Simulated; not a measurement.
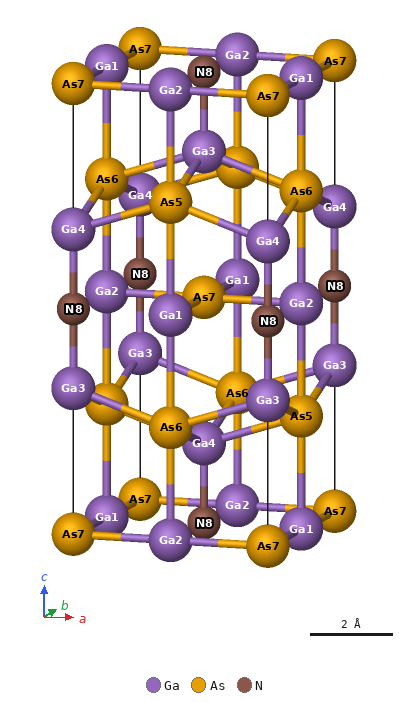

Fig. 1: The structure as given in the input (ball-and-stick view of the cell 2 times as large as that of the calculation, set on its symmetry axes, seen slightly off an axis; atoms are numbered from 1 in the order of the input).

Ga$_{4}$As$_{3}$N: single-point calculation

System: Ga$_{4}$As$_{3}$N (I4/mmm, 8 atoms in the cell).
Method: DFT, PBEsol, plane waves, PAW, no spin polarisation.

The structure was made by a generator, so it may or may not be a known phase. Figures and captions count atoms from 1; the log counts them from 0 in places.

The input
```yaml
crystal:
  lattice:
    - [-2.5105897218, 2.5105897218, 5.5928224394]
    - [2.5105897218, -2.5105897218, 5.5928224394]
    - [2.5105897218, 2.5105897218, -5.5928224394]
  atoms:
    - { symbol: Ga, position: [0.5, 0.0, 0.5] }
    - { symbol: Ga, position: [0.0, 0.5, 0.5] }
    - { symbol: Ga, position: [0.3239460585, 0.3239460585, 0.0] }
    - { symbol: Ga, position: [0.6760539415, 0.6760539415, 0.0] }
    - { symbol: As, position: [0.75, 0.25, 0.5] }
    - { symbol: As, position: [0.25, 0.75, 0.5] }
    - { symbol: As, position: [0.0, 0.0, 0.0] }
    - { symbol: "N", position: [0.5, 0.5, 0.0] }
kpoints:
  mp_grid: { grid: [10, 10, 10] }
hamiltonian:
  xc: pbesol
scf:
  occupations: { method: gaussian, width: 0.1 }
output:
  forces: true
  eigenvalues: true
  stress: true
```

Machine: 1 thread of AMD EPYC (Zen 3), 189 GiB of memory available, shared host.

Command:
```bash
dft run input.yaml --threads 1 --pin off --max-ram 2560MiB --backend cpu --events-out ev --progress --plain --runs-dir out
```

The program's output
```
Engine: dft, x86_64-unknown-linux-gnu
Pseudopotentials: kind: paw
Pseudopotential: Ga, paw, valence charge 13, recommended cutoff 420 eV (normal), Ga.paw
Pseudopotential: As, paw, valence charge 15, recommended cutoff 420 eV (normal), As.paw
Pseudopotential: N, paw, valence charge 5, recommended cutoff 420 eV (normal), N.paw
Functional definition: PBEsol
  exchange = pbesol_x
  correlation = pbesol_c
Crystal: 8 atoms, lattice volume = 141.008 Å³
Basis set: ecut = 420 eV, 2767 PW (Γ), exchange–correlation on 90×90×90 points (8 copies of the dense FFT grid, shifted against one another)
Bands: 62, of which v1, the nominal top of the filled ones, is band 51 counted from 1 (50 counted from 0)
Symmetry: 16 space group operations
Space group: I4/mmm (ITA 139), of the structure as read, at distance tolerance 5.2e-5 Å
k-points: 102 of 1000
Non-local potential: Ga, projectors of the file, l = 0: 2, l = 1: 2, l = 2: 3, l = 3: 1
Non-local potential: As, projectors of the file, l = 0: 2, l = 1: 2, l = 2: 3, l = 3: 1
Non-local potential: N, projectors of the file, l = 0: 2, l = 1: 2, l = 2: 1
PAW form: soft (Blöchl's): semilocal exchange-correlation on the pseudo side does not see the compensation charge
PAW frozen core: Ga, regenerated for the run's functional, and the local potential with it (the file was generated under x = pbe(κ = 0.804, μ = 0.2195149727645171), c = pbe(β = 0.06672455060314922))
PAW frozen core: As, regenerated for the run's functional, and the local potential with it (the file was generated under x = pbe(κ = 0.804, μ = 0.2195149727645171), c = pbe(β = 0.06672455060314922))
PAW frozen core: N, regenerated for the run's functional, and the local potential with it (the file was generated under x = pbe(κ = 0.804, μ = 0.2195149727645171), c = pbe(β = 0.06672455060314922))
PAW one-centre angular grid: Ga, 590 points (default); XC on 64 Gauss nodes
PAW one-centre angular grid: As, 590 points (default); XC on 64 Gauss nodes
PAW one-centre angular grid: N, 110 points (default); XC on 64 Gauss nodes
Initial density: superposition of atomic densities (neutral atoms: chi_scale 0, normalization atom), corrected by the library's trained network
Initial wavefunctions: pseudopotential atomic-orbital guess
Functional: x = pbesol(κ = 0.804, μ = 0.12345679012345678), c = pbesol(β = 0.046)
SCF iter   1: F=—  HF=-29789.675841 eV  |F-HF|=—  |Δ(HF+E_count)|=         —  Δρ=8.80e-3  dr2=1.51e-1  ethr=1.77e-3  ⟨swp⟩=5.7  Hψ=24507  notcnv=0  defer=49
preconditioner: auto → Kerker (q_TF=auto, 2.585 Å⁻¹)  [metal: Δε(μ)=0.016 eV  Ē_g=14.486 eV  σ=0.100 eV  W_gap=0.09  n_scr=36 (ndim 8)  ℏωp=26.5 eV  f_vac=0.000  D(μ)=3.72/eV (n_scr^D=30)]
SCF iter   2: F=—  HF=-29789.655162 eV  |F-HF|=—  |Δ(HF+E_count)|=   2.07e-2  Δρ=4.18e-3  dr2=4.22e-2  ethr=1.48e-4  ⟨swp⟩=1.0  Hψ=7349  notcnv=0  defer=78
SCF iter   3: F=—  HF=-29789.648796 eV  |F-HF|=—  |Δ(HF+E_count)|=   6.37e-3  Δρ=1.07e-3  dr2=2.50e-3  ethr=4.13e-5  ⟨swp⟩=2.0  Hψ=7267  notcnv=0  defer=78
SCF iter   4: F=—  HF=-29789.647945 eV  |F-HF|=—  |Δ(HF+E_count)|=   8.51e-4  Δρ=5.09e-4  dr2=7.37e-4  ethr=2.46e-6  ⟨swp⟩=2.0  Hψ=8681  notcnv=0  defer=78
SCF iter   5: F=—  HF=-29789.647747 eV  |F-HF|=—  |Δ(HF+E_count)|=   1.98e-4  Δρ=1.43e-4  dr2=7.24e-5  ethr=7.23e-7  ⟨swp⟩=2.0  Hψ=9564  notcnv=0  defer=78
SCF iter   6: F=—  HF=-29789.647686 eV  |F-HF|=—  |Δ(HF+E_count)|=   6.06e-5  Δρ=8.65e-5  dr2=1.74e-5  ethr=7.10e-8  ⟨swp⟩=2.0  Hψ=10310  notcnv=0  defer=81
SCF iter   7: F=—  HF=-29789.647684 eV  |F-HF|=—  |Δ(HF+E_count)|=   2.30e-6  Δρ=2.89e-5  dr2=1.37e-6  ethr=1.70e-8  ⟨swp⟩=2.0  Hψ=9871  notcnv=0  defer=81
SCF iter   8: F=—  HF=-29789.647683 eV  |F-HF|=—  |Δ(HF+E_count)|=   7.18e-7  Δρ=1.41e-5  dr2=2.88e-7  ethr=1.34e-9  ⟨swp⟩=2.0  Hψ=9556  notcnv=0  defer=81
SCF iter   9: F=-29789.647683 eV  HF=-29789.647683 eV  |F-HF|=1.89e-8  |Δ(HF+E_count)|=   8.08e-8  Δρ=4.55e-6  dr2=3.54e-8  ethr=9.80e-11  ⟨swp⟩=8.8  Hψ=27904  notcnv=0
SCF 1 converged in 9 iterations: F = -29789.647683 eV  dr2 = 3.54e-8
  greatest PAW one-centre occupation: 0.999 electrons in one spin orbital (limit 2), on the As atom at site 5 (counted from 0), in its partial waves of l = 2
```

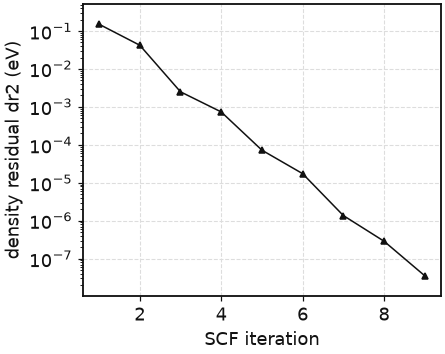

Fig. 2: Convergence of the self-consistent field: density residual dr2 against the SCF iteration. The residual falls at every step.

```
SCF converged after 9 iterations
Free energy (F): -29789.647683 eV
Harris-Foulkes:  -29789.647683 eV  (|F-HF|=1.89e-8)
Internal energy: -29789.628485 eV  (E = F + TS)
E sigma→0 (E₀):  -29789.638084 eV
Entropy (-TS):   -0.019198 eV (-2.400 meV/atom)
Fermi energy:    10.025453 eV
--- Per-component energies (eV) ---
  E_band       = -804.920189
  E_kinetic    = 895.307467
  E_local      = -12198.356243  (includes V_loc(G=0)·N_el)
  E_nonlocal   = -254.120918
  E_hartree    = 6133.683235
  E_xc         = -567.501719
  E_vxc        = -543.238514  (∫ρ·V_xc dr)
  E_paw        = -13299.567860  (= ΣΔE_a)
  E_vpaw       = -971.879733  (= ΣTr[D̂ρ^β])
  E_aug_tail   = -0.000335  (compensation charges beyond the density's cutoff)
  E_ewald      = -10505.451407
  E_core_change = 6.379296  (= ΣΔE_core)
  E_smearing   = -0.019198  (= −TS)
  E_closure    = -0.000000  (closes the sum)
  Σ components = -29789.647683   (vs F -29789.647683, Δ=0.00e0)
--- Forces (eV/Å), atoms counted from 1 ---
  atom   1  Ga     0.00000000     0.00000000    -0.00000000
  atom   2  Ga     0.00000000     0.00000000    -0.00000000
  atom   3  Ga     0.00000000     0.00000000     0.10264483
  atom   4  Ga     0.00000000     0.00000000    -0.10264483
  atom   5  As     0.00000000     0.00000000     0.00000000
  atom   6  As     0.00000000     0.00000000     0.00000000
  atom   7  As    -0.00000000     0.00000000     0.00000000
  atom   8  N      0.00000000     0.00000000     0.00000000
  max |Σ_I F_I| component: 1.52e-18 eV/Å
--- Stress (GPa, compression-positive) ---
       -3.977183       0.000000      -0.000000
        0.000000      -3.977183      -0.000000
        0.000000       0.000000      -3.911711
  P = ⅓ Tr σ = -3.9554 GPa (-39.554 kbar)
--- Band table (eV; the first three rows and the last of 102) ---
  k-point 0: bands = ["-25.4533", "-25.4499", "-25.4499", "-25.4486", "-25.4466", "-25.4459", "-25.4459", "-25.4446", "-25.4446", "-25.4402", "-25.2660", "-25.2494", "-25.2027", "-25.2027", "-25.1949", "-5.5516", "-5.0015", "-4.8100", "-4.7961", "-4.7891", "-4.7891", "-4.7738", "-4.7510", "-4.7510", "-4.7438", "-4.7100", "-4.6931", "-4.6903", "-4.6412", "-4.6229", "-4.5988", "-4.5948", "-4.5948", "-4.5694", "-4.5694", "-3.9620", "-1.5960", "-0.2565", "0.4382", "2.6855", "4.8777", "5.2501", "5.2501", "5.7540", "5.7540", "6.4919", "7.6999", "7.6999", "7.8492", "8.6707", "9.7140", "9.9693", "9.9693", "11.9588", "12.0398", "13.8123", "14.5276", "15.3894", "15.3894", "15.8018", "17.0111", "17.0111"]
  k-point 1: bands = ["-25.4531", "-25.4500", "-25.4498", "-25.4482", "-25.4468", "-25.4459", "-25.4458", "-25.4447", "-25.4446", "-25.4406", "-25.2659", "-25.2494", "-25.2027", "-25.2027", "-25.1948", "-5.5314", "-4.9870", "-4.8126", "-4.7991", "-4.7920", "-4.7892", "-4.7575", "-4.7541", "-4.7491", "-4.7443", "-4.7173", "-4.6992", "-4.6895", "-4.6444", "-4.6244", "-4.6015", "-4.5947", "-4.5920", "-4.5726", "-4.5684", "-3.8987", "-1.6059", "-0.2822", "0.2748", "2.6833", "4.0400", "5.2978", "5.4916", "6.1261", "6.2674", "6.3250", "7.1028", "7.8176", "8.3626", "8.7480", "9.1652", "10.0362", "11.1156", "11.7953", "11.8951", "13.5854", "14.5711", "15.0363", "15.6497", "16.4266", "16.5481", "17.1819"]
  k-point 2: bands = ["-25.4526", "-25.4504", "-25.4496", "-25.4473", "-25.4469", "-25.4460", "-25.4454", "-25.4451", "-25.4446", "-25.4415", "-25.2656", "-25.2494", "-25.2026", "-25.2026", "-25.1947", "-5.4773", "-4.9495", "-4.8209", "-4.8036", "-4.7897", "-4.7819", "-4.7625", "-4.7620", "-4.7506", "-4.7372", "-4.7138", "-4.7115", "-4.6875", "-4.6521", "-4.6264", "-4.6070", "-4.5947", "-4.5860", "-4.5815", "-4.5675", "-3.7258", "-1.6317", "-0.3115", "-0.0931", "2.6289", "3.2545", "4.9383", "4.9665", "6.0277", "7.1153", "7.1390", "7.4911", "7.5850", "8.2013", "9.2466", "10.2430", "10.3009", "11.4330", "11.6374", "12.0163", "13.1225", "13.8303", "15.6994", "15.7481", "16.1222", "16.8499", "17.0110"]
  k-point 101: bands = ["-25.4533", "-25.4499", "-25.4498", "-25.4487", "-25.4468", "-25.4459", "-25.4459", "-25.4446", "-25.4446", "-25.4402", "-25.2660", "-25.2494", "-25.2027", "-25.2027", "-25.1949", "-5.5454", "-4.9955", "-4.8821", "-4.7946", "-4.7917", "-4.7917", "-4.7498", "-4.7498", "-4.7467", "-4.7120", "-4.6969", "-4.6959", "-4.6931", "-4.6566", "-4.6287", "-4.6076", "-4.6076", "-4.5945", "-4.5529", "-4.5529", "-3.5134", "-2.3544", "-0.6713", "0.3484", "4.4384", "4.4384", "4.8686", "5.2809", "6.6018", "7.2095", "7.2095", "7.7638", "7.8770", "8.1324", "8.1324", "8.8441", "9.1118", "9.1118", "10.3770", "10.7348", "13.0651", "13.0651", "14.5137", "15.4148", "15.7862", "16.6924", "16.6924"]
```

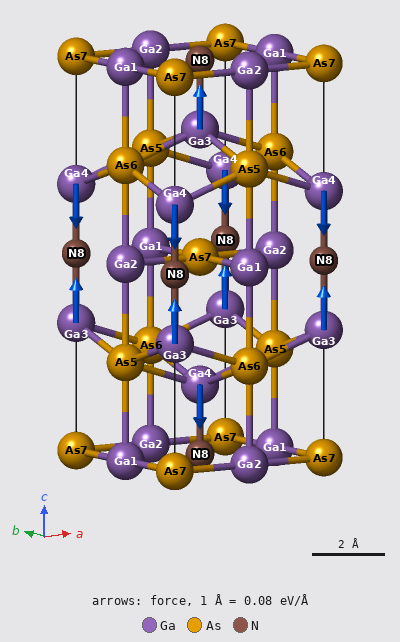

Fig. 3: Forces on the atoms as blue arrows (ball-and-stick view of the cell 2 times as large as that of the calculation, set on its symmetry axes, seen at an oblique angle; atoms are numbered from 1 in the order of the input). The largest act on Ga3, Ga4 (0.10 eV/Å). The geometry is not a stationary point of this energy.

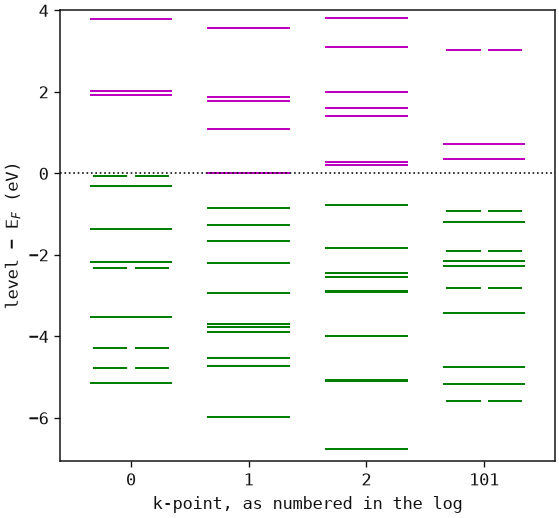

Fig. 4: Kohn–Sham levels near the Fermi level (dotted) at the few k-points that the log prints; levels within 0.02 eV of each other stand side by side. The system is metallic on the full mesh.

Key numbers

```tsv
quantity	value
outcome	converged
space group (tolerance 0.01 Å)	I4/mmm (139)
electrons treated	102
free energy	−29789.6477 eV
Fermi energy	10.025 eV
gap on the k-point mesh	none (metallic)
pressure	−3.96 GPa
largest force (length of the vector)	0.103 eV/Å
wall time	70 s
peak memory	0.88 GiB
```

Remarks

Settings chosen away from the usual ones: hamiltonian.xc set to pbesol (from pbe); basis.ecutwfc removed.
